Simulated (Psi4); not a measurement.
Single-point calculation of SiCl$_{3}$ (charge +1)

SiCl$_{3}$, charge +1, SMILES Cl[Si+](Cl)Cl, computed with CAM-B3LYP/aug-cc-pVDZ, RKS (Psi4 1.11).

A bond length was changed on purpose from its optimised value.

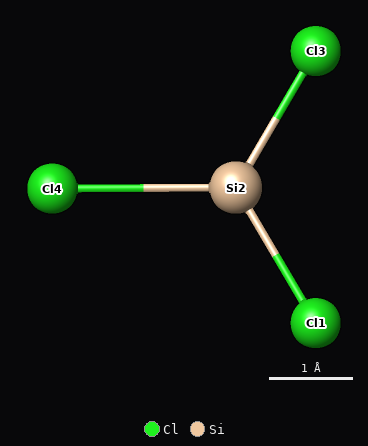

Fig. 1: The input geometry (ball-and-stick view, seen at a tilt; atoms are numbered from 1 in the order of the input). Bond lengths as drawn: Cl–Si 1.95 to 2.24 Å.

Input (job.in)
```
memory 2200 mb

molecule system {
  1 1
  Cl    -2.87919050    -1.54221494     2.28074447
  Si     0.06122335    -0.36642734     0.40802589
  Cl     3.40981804    -1.63159898     1.25764675
  Cl    -0.40818084     2.44152615    -2.72177254
  units bohr
  symmetry c1
}

set globals {
  basis aug-cc-pVDZ
  puream true
  e_convergence 1e-09
  d_convergence 1e-08
  scf_type pk
  dft_radial_points 99
  dft_spherical_points 590
}

e_tot, wfn = energy('cam-b3lyp', return_wfn=True)
oeprop(wfn, 'WIBERG_LOWDIN_INDICES', 'QUADRUPOLE', 'DIPOLE')
print_variables()
```

Hardware: 1 thread of Intel Xeon @ 2.50GHz (Skylake/Cascade Lake), 32 GiB of memory available, shared host.

Run as:
```bash
psi4 -n 1 job.in job.out
```

What the program printed
```
Psi4 1.11 release

   => Loading Basis Set <=

    Name: AUG-CC-PVDZ
    Role: ORBITAL
    Keyword: BASIS

         ---------------------------------------------------------
                                   SCF
                              RKS Reference
                        1 Threads,   2098 MiB Core
         ---------------------------------------------------------

  ==> Geometry <==

    Molecular point group: c1
    Full point group: C1

    Geometry (in Bohr), charge = 1, multiplicity = 1:

       Center              X                  Y                   Z               Mass
    ------------   -----------------  -----------------  -----------------  -----------------
         CL          -2.924302665728    -1.272363693740     1.979943141730    34.968852682000
         SI           0.016111184272    -0.096576093740     0.107224561730    27.976926534650
         CL           3.364705874272    -1.361747733740     0.956845421730    34.968852682000
         CL          -0.453293005728     2.711377396260    -3.022573868270    34.968852682000

  Running in c1 symmetry.

  Rotational constants: A =      0.08479  B =      0.07001  C =      0.03835 [cm^-1]
  Rotational constants: A =   2541.96535  B =   2098.94931  C =   1149.65623 [MHz]
  Nuclear repulsion =  315.293458596224582

  Charge       = 1
  Multiplicity = 1
  Electrons    = 64
  Nalpha       = 32
  Nbeta        = 32

  ==> Algorithm <==

  SCF Algorithm Type is PK.
  DIIS enabled.
  MOM disabled.
  Fractional occupation disabled.
  Guess Type is SAD.
  Energy threshold   = 1.00e-09
  Density threshold  = 1.00e-08
  Integral threshold = 1.00e-12

  ==> Primary Basis <==

  Basis Set: AUG-CC-PVDZ
    Blend: AUG-CC-PVDZ
    Number of shells: 44
    Number of basis functions: 108
    Number of Cartesian functions: 116
    Spherical Harmonics?: true
    Max angular momentum: 2

  ==> DFT Potential <==

   => LibXC <=

    Version 7.1.2

   => Composite Functional: CAM-B3LYP <=

    CAM-B3LYP Hyb-GGA Exchange-Correlation Functional

    Deriv               =              1
    GGA                 =           TRUE
    Meta                =          FALSE

    Exchange Hybrid     =           TRUE
    MP2 Hybrid          =          FALSE

   => Exchange Functionals <=

    0.3500         Becke 88 [omega = 0.3300]
    0.4600   Short-range recipe for B88 functional - erf [omega = 0.3300]

   => Exact (HF) Exchange <=

    0.4600            HF,LR [omega = 0.3300]
    0.1900               HF

   => Correlation Functionals <=

    0.1900   Vosko, Wilk & Nusair (VWN5)
    0.8100   Lee, Yang & Parr

   => LibXC Density Thresholds  <==

    XC_HYB_GGA_XC_CAM_B3LYP:  1.00E-14

   => Molecular Quadrature <=

    Radial Scheme          =       TREUTLER
    Pruning Scheme         =           NONE
    Nuclear Scheme         =       TREUTLER

    Blocking Scheme        =         OCTREE
    BS radius alpha        =              1
    Pruning alpha          =              1
    Radial Points          =             99
    Spherical Points       =            590
    Total Points           =         227100
    Total Blocks           =           1850
    Max Points             =            256
    Max Functions          =            108
    Weights Tolerance      =       1.00E-15

  ==> Integral Setup <==

  Using in-core PK algorithm.
   Calculation information:
      Number of atoms:                   4
      Number of AO shells:              44
      Number of primitives:            212
      Number of atomic orbitals:       116
      Number of basis functions:       108

      Integral cutoff                 1.00e-12
      Number of threads:                 1

  Performing in-core PK
  Using 51976323 doubles for integral storage.
  We computed 475271 shell quartets total.
  Whereas there are 490545 unique shell quartets.

  Computing range-separated integrals for PK
  We computed 475271 wK shell quartets total.
  Whereas there are 490545 wK unique shell quartets.

  ==> DiskJK: Disk-Based J/K Matrices <==

    J tasked:                  Yes
    K tasked:                  Yes
    wK tasked:                 Yes
    Omega:               3.300E-01
    Memory [MiB]:             1037
    Schwarz Cutoff:          1E-12

  Cached 50.0% of DFT collocation blocks in 0.301 [GiB].

  Minimum eigenvalue in the overlap matrix is 1.6096332951E-03.
  Reciprocal condition number of the overlap matrix is 2.6972138196E-04.
    Using symmetric orthogonalization.

  ==> Pre-Iterations <==

  SCF Guess: Superposition of Atomic Densities via on-the-fly atomic UHF (no occupation information).

   -------------------------
    Irrep   Nso     Nmo
   -------------------------
     A        108     108
   -------------------------
    Total     108     108
   -------------------------

  ==> Iterations <==

                        Total Energy        Delta E     RMS |[F,P]|

   @RKS iter SAD: -1670.21167323230065   -1.67021e+03   0.00000e+00
   @RKS iter   1: -1669.87846135322184    3.33212e-01   2.62153e-03 DIIS/ADIIS
   @RKS iter   2: -1669.85933630073123    1.91251e-02   3.21693e-03 DIIS/ADIIS
   @RKS iter   3: -1669.93179859822635   -7.24623e-02   1.78459e-04 DIIS/ADIIS
   @RKS iter   4: -1669.93205509286690   -2.56495e-04   6.90538e-05 DIIS
   @RKS iter   5: -1669.93209313454645   -3.80417e-05   2.08001e-05 DIIS
   @RKS iter   6: -1669.93209754859640   -4.41405e-06   7.12630e-06 DIIS
   @RKS iter   7: -1669.93209825245890   -7.03862e-07   1.14669e-06 DIIS
   @RKS iter   8: -1669.93209829610851   -4.36496e-08   2.38842e-07 DIIS
   @RKS iter   9: -1669.93209829767420   -1.56570e-09   7.79032e-08 DIIS
   @RKS iter  10: -1669.93209829781131   -1.37106e-10   2.07921e-08 DIIS
   @RKS iter  11: -1669.93209829781836   -7.04858e-12   3.44720e-09 DIIS
  Energy and wave function converged.

  ==> Post-Iterations <==

   Electrons on quadrature grid:
      Ntotal   =   64.0000001886 ; deviation = 1.886e-07

    Orbital Energies [Eh]
    ---------------------

    Doubly Occupied:

       1A   -101.887685     2A   -101.887682     3A   -101.856842
       4A    -66.624752     5A     -9.806320     6A     -9.806312
       7A     -9.770057     8A     -7.568302     9A     -7.568299
      10A     -7.561531    11A     -7.561528    12A     -7.559827
      13A     -7.559824    14A     -7.534063    15A     -7.524750
      16A     -7.523552    17A     -5.754451    18A     -4.117172
      19A     -4.112949    20A     -4.112130    21A     -1.205795
      22A     -1.174871    23A     -1.117096    24A     -0.841569
      25A     -0.741827    26A     -0.715941    27A     -0.689654
      28A     -0.650848    29A     -0.650237    30A     -0.644226
      31A     -0.609077    32A     -0.602282

    Virtual:

      33A     -0.287971    34A     -0.281892    35A     -0.145100
      36A     -0.127049    37A     -0.122568    38A     -0.085884
      39A     -0.083897    40A     -0.076129    41A     -0.058237
      42A     -0.037997    43A     -0.037517    44A     -0.029599
      45A     -0.028808    46A     -0.017226    47A     -0.016378
      48A     -0.000171    49A      0.007053    50A      0.009316
      51A      0.012284    52A      0.029675    53A      0.057339
      54A      0.059808    55A      0.065871    56A      0.109242
      57A      0.114428    58A      0.160550    59A      0.163662
      60A      0.176356    61A      0.187893    62A      0.189580
      63A      0.208355    64A      0.241796    65A      0.250273
      66A      0.255396    67A      0.268780    68A      0.291400
      69A      0.292744    70A      0.293264    71A      0.310167
      72A      0.314656    73A      0.327538    74A      0.432009
      75A      0.446164    76A      0.457988    77A      0.459463
      78A      0.459818    79A      0.537303    80A      0.603306
      81A      0.608710    82A      0.623433    83A      0.627801
      84A      0.631874    85A      0.643947    86A      0.735037
      87A      0.754026    88A      0.792206    89A      0.816057
      90A      0.832718    91A      0.992515    92A      1.000941
      93A      1.005230    94A      1.021030    95A      1.034432
      96A      1.036483    97A      1.050611    98A      1.053806
      99A      1.079579   100A      1.097735   101A      1.106847
     102A      1.114867   103A      1.135136   104A      1.142125
     105A      1.159144   106A      1.247392   107A      1.309241
     108A      1.467094

    Final Occupation by Irrep:
              A
    DOCC [    32 ]
    NA   [    32 ]
    NB   [    32 ]

  @RKS Final Energy: -1669.93209829781836

   => Energetics <=

    Nuclear Repulsion Energy =            315.2934585962245819
    One-Electron Energy =               -2919.8722262978335493
    Two-Electron Energy =                1015.3829286070628086
    DFT Exchange-Correlation Energy =     -80.7362592032723825
    Empirical Dispersion Energy =           0.0000000000000000
    VV10 Nonlocal Energy =                  0.0000000000000000
    Total Energy =                      -1669.9320982978183565

Computation Completed

Properties will be evaluated at   0.000000,   0.000000,   0.000000 [a0]

Properties computed using the SCF density matrix

 Multipole Moments:

 ------------------------------------------------------------------------------------
     Multipole            Electronic (a.u.)      Nuclear  (a.u.)        Total (a.u.)
 ------------------------------------------------------------------------------------

 L = 1.  Multiply by 2.5417464519 to convert [e a0] to [Debye]
 Dipole X            :          0.0491639            0.0064300            0.0555940
 Dipole Y            :         -0.2940794           -0.0385438           -0.3326233
 Dipole Z            :          0.3276557            0.0427937            0.3704494
 Magnitude           :                                                    0.5009608

 ------------------------------------------------------------------------------------

	total time  =         79 seconds =       1.32 minutes

Properties will be evaluated at   0.000000,   0.000000,   0.000000 [a0]
OEProp: No title given, name of density matrix used for the following properties is 'SCF density'

 Multipole Moments:

 ------------------------------------------------------------------------------------
     Multipole            Electronic (a.u.)      Nuclear  (a.u.)        Total (a.u.)
 ------------------------------------------------------------------------------------

 L = 1.  Multiply by 2.5417464519 to convert [e a0] to [Debye]
 Dipole X            :          0.0491639            0.0064300            0.0555940
 Dipole Y            :         -0.2940794           -0.0385438           -0.3326233
 Dipole Z            :          0.3276557            0.0427937            0.3704494
 Magnitude           :                                                    0.5009608

 L = 2.  Multiply by 1.3450342976 to convert [e a0^2] to [Debye ang]
 Quadrupole XX       :       -369.7488725          341.3341602          -28.4147123
 Quadrupole XY       :         35.1821497          -35.5543753           -0.3722257
 Quadrupole XZ       :         19.9680450          -20.3815608           -0.4135159
 Quadrupole YY       :       -215.4268396          184.1527491          -31.2740904
 Quadrupole YZ       :        202.4119248         -204.4429560           -2.0310312
 Quadrupole ZZ       :       -268.3871610          237.6795330          -30.7076280
 Traceless XX        :        -85.2279148           86.9453461            1.7174313
 Traceless YY        :         69.0941181          -70.2360650           -1.1419469
 Traceless ZZ        :         16.1337967          -16.7092811           -0.5754844

 ------------------------------------------------------------------------------------

  Wiberg Bond Indices using Orthogonal Lowdin Orbitals:

  Irrep: 1 Size: 4 x 4

                 1                   2                   3                   4

    1     0.00000000000000     2.21363596551709     0.21254385596395     0.17175727074256
    2     2.21363596551709     0.00000000000000     2.21364092265547     1.75493820716076
    3     0.21254385596395     2.21364092265547     0.00000000000000     0.17174757420866
    4     0.17175727074256     1.75493820716076     0.17174757420866     0.00000000000000

  Atomic Valences:

 #  #
 Irrep: 1
      1:    2.597937092223601
      2:    6.182215095333333
      3:    2.597932352828077
      4:    2.098443052111979

  Variable Map:
  ----------------------------------------------------------------------------
  "CURRENT ENERGY"              =>   -1669.932098297818
  "CURRENT REFERENCE ENERGY"    =>   -1669.932098297818
  "DD SOLVATION ENERGY"         =>       0.000000000000
  "DFT FUNCTIONAL TOTAL ENERGY" =>   -1669.932098297818
  "DFT TOTAL ENERGY"            =>   -1669.932098297818
  "DFT VV10 ENERGY"             =>       0.000000000000
  "DFT XC ENERGY"               =>     -80.736259203272
  "GRID ELECTRONS ALPHA"        =>      32.000000094302
  "GRID ELECTRONS BETA"         =>      32.000000094302
  "GRID ELECTRONS TOTAL"        =>      64.000000188604
  "NUCLEAR REPULSION ENERGY"    =>     315.293458596225
  "ONE-ELECTRON ENERGY"         =>   -2919.872226297834
  "PCM POLARIZATION ENERGY"     =>       0.000000000000
  "PE ENERGY"                   =>       0.000000000000
  "SCF ITERATION ENERGY"        =>   -1669.932098297818
  "SCF ITERATIONS"              =>      11.000000000000
  "SCF TOTAL ENERGY"            =>   -1669.932098297818
  "TWO-ELECTRON ENERGY"         =>    1015.382928607063
  "XC GRID RADIAL POINTS"       =>      99.000000000000
  "XC GRID SPHERICAL POINTS"    =>     590.000000000000
  "XC GRID TOTAL POINTS"        =>  227100.000000000000

  Array Variable Map:
  ----------------------------------------------------------------------------
  "CURRENT DIPOLE"              =>       0.055593965486 ... 0.370449406234 1 by 3
  "DIPOLE"                      =>       0.055593965486 ... 0.370449406234 1 by 3
  "QUADRUPOLE"                  =>     -28.414712262088 ... -30.707627961778 1 by 6
  "SCF DIPOLE"                  =>       0.055593965486 ... 0.370449406234 1 by 3
  "SCF TOTAL ENERGIES"          =>   -1670.211673232301 ... -1669.932098297818 1 by 12

    Psi4 run time: 0:01:19.06
```

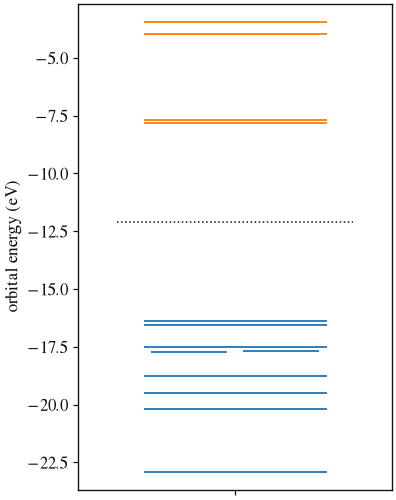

Fig. 2: Orbital energies near the frontier; the dotted line parts filled from empty levels, and levels within 0.02 eV of each other stand side by side. Highest filled −16.39 eV, lowest empty −7.84 eV, 8.55 eV apart.

Summary

| quantity | value |
| --- | --- |
| outcome | converged |
| total energy | −1669.932098 hartree |
| basis functions | 108 |
| HOMO | −16.39 eV |
| LUMO | −7.84 eV |
| wall time | 81 s |
| peak memory | 0.99 GiB |
